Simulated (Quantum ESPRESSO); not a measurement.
# Sr3Ru2O7: which magnetic order is lowest

Does Sr3Ru2O7 prefer parallel or opposed moments?

Calculated with Quantum ESPRESSO 7.5; PBEsol; plane waves with GBRV 1.5 PBEsol potentials, no spin-orbit coupling.

## (1) Set-up

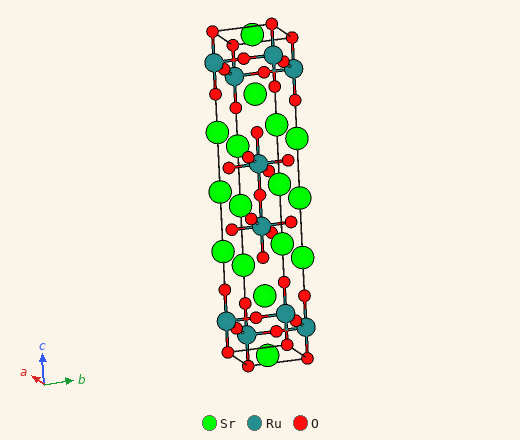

Start, viewed from a free direction; strontium green, ruthenium teal, oxygen red. This picture shows the conventional cell, with its axes. Some periodic images of atoms are drawn too.

The cell comes from the Crystallography Open Database.

## (2) Run 1, typed as ferro ++

The signs are those of the starting moments on the seeded atoms, the atoms that are given a moment.

pw.in

```
&CONTROL
  calculation = 'scf'
  prefix = 'pwscf'
  outdir = './tmp'
  pseudo_dir = './pseudo'
  disk_io = 'nowf'
/
&SYSTEM
  ibrav = 0
  nat = 12
  ntyp = 3
  ecutwfc = 40
  ecutrho = 280
  nbnd = 70
  occupations = 'smearing'
  smearing = 'fd'
  degauss = 0.00367493
  nspin = 2
  starting_magnetization(1) = 0
  starting_magnetization(2) = 0.125
  starting_magnetization(3) = 0
/
&ELECTRONS
  conv_thr = 2.4d-08
  electron_maxstep = 150
  mixing_beta = 0.3
/
ATOMIC_SPECIES
Sr     87.6200 sr_pbesol_v1.uspp.F.UPF
Ru    101.0700 ru_pbesol_v1.2.uspp.F.UPF
O      15.9990 o_pbesol_v1.2.uspp.F.UPF
CELL_PARAMETERS angstrom
  -1.9451500000    1.9451500000   10.2759950000
   1.9451500000   -1.9451500000   10.2759950000
   1.9451500000    1.9451500000  -10.2759950000
ATOMIC_POSITIONS crystal
Sr      0.5000000000    0.5000000000    0.0000000000
Sr      0.3144000000    0.3144000000    0.0000000000
Sr      0.6856000000    0.6856000000    0.0000000000
Ru      0.0972000000    0.0972000000    0.0000000000
Ru      0.9028000000    0.9028000000    0.0000000000
O       0.0000000000    0.0000000000    0.0000000000
O       0.1952000000    0.1952000000    0.0000000000
O       0.8048000000    0.8048000000    0.0000000000
O       0.5961000000    0.0961000000    0.5000000000
O       0.0961000000    0.5961000000    0.5000000000
O       0.4039000000    0.9039000000    0.5000000000
O       0.9039000000    0.4039000000    0.5000000000
K_POINTS automatic
8 8 8 0 0 0
```

On the command line:

```bash
$ OMP_NUM_THREADS=1 mpirun -n 4 pw.x -nk 4 -in pw.in > pw.out
```

Output:

```text
Program PWSCF v.7.5 starts

     Message from routine setup:
     using ibrav=0 with symmetry is DISCOURAGED, use correct ibrav instead

     K-points division:     npool     =       4
     Subspace diagonalization in iterative solution of the eigenvalue problem:

     G-vector sticks info
     --------------------
     sticks:   dense  smooth     PW     G-vecs:    dense   smooth      PW
     Sum        4497    2567    915                83095    35859    7599

     Using Slab Decomposition

     bravais-lattice index     =            0
     lattice parameter (alat)  =      20.1026  a.u.
     unit-cell volume          =    1049.5102 (a.u.)^3
     number of atoms/cell      =           12
     number of atomic types    =            3
     number of electrons       =       104.00
     number of Kohn-Sham states=           70
     kinetic-energy cutoff     =      40.0000  Ry
     charge density cutoff     =     280.0000  Ry
     scf convergence threshold =      2.4E-08
     mixing beta               =       0.3000
     number of iterations used =            8  plain     mixing
     Exchange-correlation= SLA  PW   PSX  PSC
                           (   1   4  10   8   0   0   0)

     celldm(1)=  20.102573  celldm(2)=   0.000000  celldm(3)=   0.000000
     celldm(4)=   0.000000  celldm(5)=   0.000000  celldm(6)=   0.000000

     crystal axes: (cart. coord. in units of alat)
               a(1) = (  -0.182852   0.182852   0.965987 )
               a(2) = (   0.182852  -0.182852   0.965987 )
               a(3) = (   0.182852   0.182852  -0.965987 )

     reciprocal axes: (cart. coord. in units 2 pi/alat)
               b(1) = (  0.000000  2.734448  0.517606 )
               b(2) = (  2.734448  0.000000  0.517606 )
               b(3) = (  2.734448  2.734448  0.000000 )

     PseudoPot. # 1 for Sr read from file:
     sr_pbesol_v1.uspp.F.UPF
     Pseudo is Ultrasoft + core correction, Zval = 10.0
     Generated by new atomic code, or converted to UPF format
     Using radial grid of  883 points,  6 beta functions with:
                l(1) =   0
                l(2) =   0
                l(3) =   1
                l(4) =   1
                l(5) =   2
                l(6) =   2
     Q(r) pseudized with  6 coefficients,  rinner =    1.400   1.400   1.400
                                                       1.400   1.400

     PseudoPot. # 2 for Ru read from file:
     ru_pbesol_v1.2.uspp.F.UPF
     Pseudo is Ultrasoft + core correction, Zval = 16.0
     Generated by new atomic code, or converted to UPF format
     Using radial grid of  967 points,  6 beta functions with:
                l(1) =   0
                l(2) =   0
                l(3) =   1
                l(4) =   1
                l(5) =   2
                l(6) =   2
     Q(r) pseudized with  8 coefficients,  rinner =    1.300   1.300   1.300
                                                       1.300   1.300

     PseudoPot. # 3 for O  read from file:
     o_pbesol_v1.2.uspp.F.UPF
     Pseudo is Ultrasoft + core correction, Zval =  6.0
     Generated by new atomic code, or converted to UPF format
     Using radial grid of  737 points,  5 beta functions with:
                l(1) =   0
                l(2) =   0
                l(3) =   1
                l(4) =   1
                l(5) =   2
     Q(r) pseudized with  8 coefficients,  rinner =    0.900   0.900   0.900
                                                       0.900   0.900

     atomic species   valence    mass     pseudopotential
     Sr               10.00    87.62000     Sr( 1.00)
     Ru               16.00   101.07000     Ru( 1.00)
     O                 6.00    15.99900     O ( 1.00)

     Starting magnetic structure
     atomic species   magnetization
     Sr              0.000
     Ru              0.125
     O               0.000

     16 Sym. Ops., with inversion, found

   Cartesian axes

     site n.     atom                  positions (alat units)
         1        Sr     tau(   1) = (   0.0000000   0.0000000   0.9659866  )
         2        Sr     tau(   2) = (   0.0000000   0.0000000   0.6074124  )
         3        Sr     tau(   3) = (  -0.0000000  -0.0000000   1.3245608  )
         4        Ru     tau(   4) = (  -0.0000000  -0.0000000   0.1877878  )
         5        Ru     tau(   5) = (  -0.0000000  -0.0000000   1.7441854  )
         6        O      tau(   6) = (   0.0000000   0.0000000   0.0000000  )
         7        O      tau(   7) = (   0.0000000   0.0000000   0.3771212  )
         8        O      tau(   8) = (   0.0000000   0.0000000   1.5548520  )
         9        O      tau(   9) = (   0.0000000   0.1828523   0.1856626  )
        10        O      tau(  10) = (   0.1828523   0.0000000   0.1856626  )
        11        O      tau(  11) = (   0.1828523  -0.0000000   0.7803240  )
        12        O      tau(  12) = (  -0.0000000   0.1828523   0.7803240  )

     number of k points=    59  Fermi-Dirac smearing, width (Ry)=  0.0037
                       cart. coord. in units 2pi/alat
        k(    1) = (   0.0000000   0.0000000   0.0000000), wk =   0.0019531
        k(    2) = (   0.3418060   0.3418060   0.0000000), wk =   0.0078125
        k(    3) = (   0.6836120   0.6836120   0.0000000), wk =   0.0078125
        k(    4) = (   1.0254180   1.0254180   0.0000000), wk =   0.0078125
        k(    5) = (  -1.3672241  -1.3672241   0.0000000), wk =   0.0039062
        [... 54 further k-points ...]

     Dense  grid:    83095 G-vectors     FFT dimensions: ( 108, 108, 108)

     Smooth grid:    35859 G-vectors     FFT dimensions: (  81,  81,  81)

     Check: negative core charge=   -0.000003
     Generating pointlists ...
     new r_m :   0.0950 (alat units)  1.9096 (a.u.) for type    1
     new r_m :   0.0754 (alat units)  1.5164 (a.u.) for type    2
     new r_m :   0.0754 (alat units)  1.5164 (a.u.) for type    3

     Initial potential from superposition of free atoms

     starting charge     101.9077, renormalised to     104.0000

     negative rho (up, down):  1.789E-01 1.607E-01
     Starting wfcs are   93 randomized atomic wfcs

     Self-consistent Calculation

     iteration #  1     ecut=    40.00 Ry     beta= 0.30
     Davidson diagonalization with overlap
     ethr =  1.00E-02,  avg # of iterations =  2.1

     negative rho (up, down):  1.758E-01 1.651E-01

     total energy              =    -824.28507857 Ry
     estimated scf accuracy    <       4.04472296 Ry

     total magnetization       =     3.12 Bohr mag/cell
     absolute magnetization    =     3.19 Bohr mag/cell

     iteration #  2     ecut=    40.00 Ry     beta= 0.30
     Davidson diagonalization with overlap
     ethr =  3.89E-03,  avg # of iterations =  2.0

     negative rho (up, down):  1.744E-01 1.681E-01

     total energy              =    -825.00657333 Ry
     estimated scf accuracy    <       0.35222984 Ry

     total magnetization       =     3.58 Bohr mag/cell
     absolute magnetization    =     3.67 Bohr mag/cell

     iteration #  3     ecut=    40.00 Ry     beta= 0.30
     Davidson diagonalization with overlap
     ethr =  3.39E-04,  avg # of iterations =  6.9

     negative rho (up, down):  1.737E-01 1.713E-01

     total energy              =    -825.03666618 Ry
     estimated scf accuracy    <       0.10255841 Ry

     total magnetization       =     3.07 Bohr mag/cell
     absolute magnetization    =     3.16 Bohr mag/cell

     [... further iterations left out ...]

     iteration # 14     ecut=    40.00 Ry     beta= 0.30
     Davidson diagonalization with overlap
     ethr =  2.10E-09,  avg # of iterations =  3.7

     negative rho (up, down):  1.727E-01 1.788E-01

     total energy              =    -825.04281029 Ry
     estimated scf accuracy    <       0.00000037 Ry

     total magnetization       =     2.94 Bohr mag/cell
     absolute magnetization    =     2.99 Bohr mag/cell

     iteration # 15     ecut=    40.00 Ry     beta= 0.30
     Davidson diagonalization with overlap
     ethr =  3.51E-10,  avg # of iterations =  2.0

     negative rho (up, down):  1.727E-01 1.788E-01

     total energy              =    -825.04280954 Ry
     estimated scf accuracy    <       0.00000020 Ry

     total magnetization       =     2.94 Bohr mag/cell
     absolute magnetization    =     2.99 Bohr mag/cell

     iteration # 16     ecut=    40.00 Ry     beta= 0.30
     Davidson diagonalization with overlap
     ethr =  1.92E-10,  avg # of iterations =  3.4

     negative rho (up, down):  1.727E-01 1.788E-01

     total energy              =    -825.04281069 Ry
     estimated scf accuracy    <       0.00000004 Ry

     total magnetization       =     2.93 Bohr mag/cell
     absolute magnetization    =     2.97 Bohr mag/cell

     iteration # 17     ecut=    40.00 Ry     beta= 0.30
     Davidson diagonalization with overlap
     ethr =  3.74E-11,  avg # of iterations =  2.3

     negative rho (up, down):  1.727E-01 1.788E-01

     Magnetic moment per site  (integrated on atomic sphere of radius R)
     atom   1 (R=0.095)  charge=  6.9984  magn=  0.0056
     atom   2 (R=0.095)  charge=  7.0170  magn=  0.0027
     atom   3 (R=0.095)  charge=  7.0170  magn=  0.0027
     atom   4 (R=0.075)  charge= 11.1381  magn=  0.7603
     atom   5 (R=0.075)  charge= 11.1381  magn=  0.7603
     atom   6 (R=0.075)  charge=  5.3482  magn=  0.1203
     atom   7 (R=0.075)  charge=  5.2841  magn=  0.0302
     atom   8 (R=0.075)  charge=  5.2841  magn=  0.0302
     atom   9 (R=0.075)  charge=  5.3804  magn=  0.1373
     atom  10 (R=0.075)  charge=  5.3804  magn=  0.1373
     atom  11 (R=0.075)  charge=  5.3804  magn=  0.1373
     atom  12 (R=0.075)  charge=  5.3804  magn=  0.1373

     End of self-consistent calculation

     Number of k-points >= 100: set verbosity='high' to print the bands.

     the Fermi energy is    12.1875 ev

!    total energy              =    -825.04281078 Ry
     estimated scf accuracy    <          8.5E-09 Ry
     smearing contrib. (-TS)   =      -0.00412393 Ry
     internal energy E=F+TS    =    -825.03868685 Ry

     The total energy is F=E-TS. E is the sum of the following terms:
     one-electron contribution =    -328.57167298 Ry
     hartree contribution      =     223.00893263 Ry
     xc contribution           =    -156.71921941 Ry
     ewald contribution        =    -562.75672709 Ry

     total magnetization       =     2.93 Bohr mag/cell
     absolute magnetization    =     2.98 Bohr mag/cell

     convergence has been achieved in  17 iterations

=------------------------------------------------------------------------------=
   JOB DONE.
=------------------------------------------------------------------------------=
```

It took 35 min on 4 MPI ranks of Intel Xeon Platinum 8259CL at 2.50GHz (Skylake/Cascade Lake), shared host; peak memory 2.5 GiB; 2.3 h of CPU time.

Spin moment in the atom's sphere by atom:

```
atom  spin moment in the atom's sphere (μB)
 Sr1                                  0.006
 Sr2                                  0.003
 Sr3                                  0.003
 Ru4                                  0.760
 Ru5                                  0.760
  O6                                  0.120
  O7                                  0.030
  O8                                  0.030
  O9                                  0.137
 O10                                  0.137
 O11                                  0.137
 O12                                  0.137
```

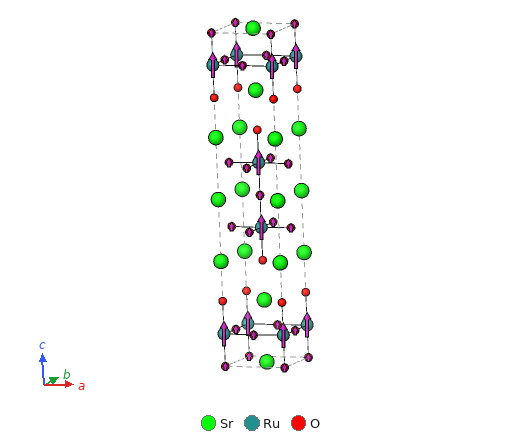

Spin moment in the atom's sphere as arrows, the longest 0.760 μB. Up and down stand for the sign. Arrows give size and sign along the axis of quantisation, drawn up and down the page. Each arrow also spans its atom, so small moments look longer than they are. Some periodic images of atoms are drawn too.

This step gave:

- smearing term TS: 0.05611 eV
- net moment: 2.928 μB
- integrated |m|: 2.976 μB
- final state: ferromagnetic

(Part 1 of 2 ends here.)

[Logs and program files are shortened in this print: banners, set-up blocks, solver, clock and traceback lines can be left out without a mark of their own.]

[Logs are printed without paths, hosts, clocks, repeated set-up lines and the standing remarks that a program may print on its own settings, such as how far it seeks lower states.]

[Hosts, paths, dates, database ids (printed as entryN), source tags and the programs' standing remarks are cut or masked in the printed files.]

[Where a cell is said to come from a database of computed structures, the database is the Materials Project.]
